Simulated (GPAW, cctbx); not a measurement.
# YS: does the functional change the density? PBE, LDA, RPBE and r²SCAN

YS (space group Fm3̄m, No. 225); a = 5.525 Å. The same cell was run with PBE, LDA, RPBE and r²SCAN in GPAW, and the bars show how far three structure factors of the conventional cell lie from those by PBE. The geometry is the one relaxed with PBE. Core electrons are frozen as in free atoms, for r²SCAN as in those by PBE.

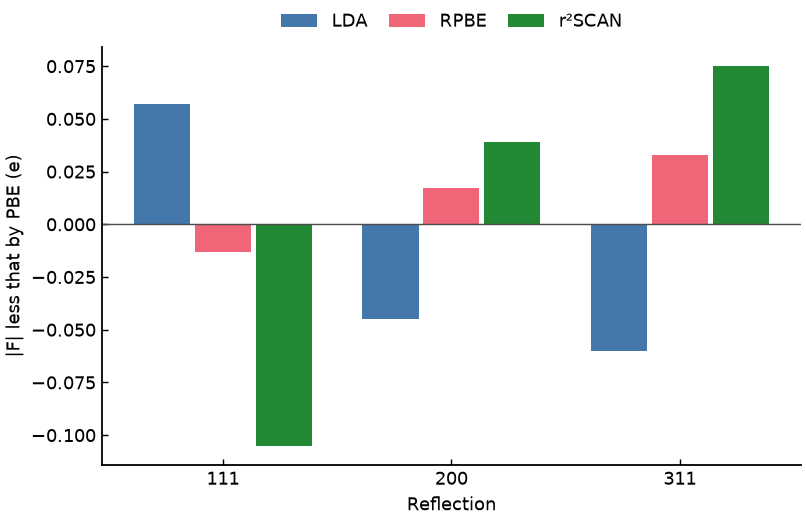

```
functional  F(111) (e)  F(200) (e)  F(311) (e)
       PBE      80.186     172.975      70.126
       LDA      80.243     172.930      70.066
      RPBE      80.173     172.992      70.159
    r²SCAN      80.081     173.014      70.201
```

The largest difference is −0.105 e, by r²SCAN on 111. For comparison, bonding itself changes |F| of 111 by −0.641 e with PBE, so the choice of functional is a small correction to it.

Unless a measurement is named, the values are calculated.

What the underlying runs cost (YS), on shared hosts:

| program | run | level | atoms | k-mesh | cutoff | hardware | runs | wall time |
| --- | --- | --- | --- | --- | --- | --- | --- | --- |
| GPAW | SCF and density | PBE | 2 | 6×6×6 | 450 eV | 4 MPI ranks of Arm Neoverse V2 | 1 | 4.4 s |
| cctbx | structure factors | – | – | – | – | 1 thread of Arm Neoverse V2 | 4 | 0.26 to 0.3 s each |
| GPAW | SCF and density | LDA | 2 | 6×6×6 | 450 eV | 4 MPI ranks of Arm Neoverse V2 | 1 | 4 s |
| GPAW | SCF and density | RPBE | 2 | 6×6×6 | 450 eV | 4 MPI ranks of Arm Neoverse V2 | 1 | 4.3 s |
| GPAW | SCF and density | r2SCAN | 2 | 6×6×6 | 450 eV | 4 MPI ranks of Arm Neoverse V2 | 1 | 8 s |

Each time is that of one step. Some steps read the files of earlier runs, which need not all be listed here.
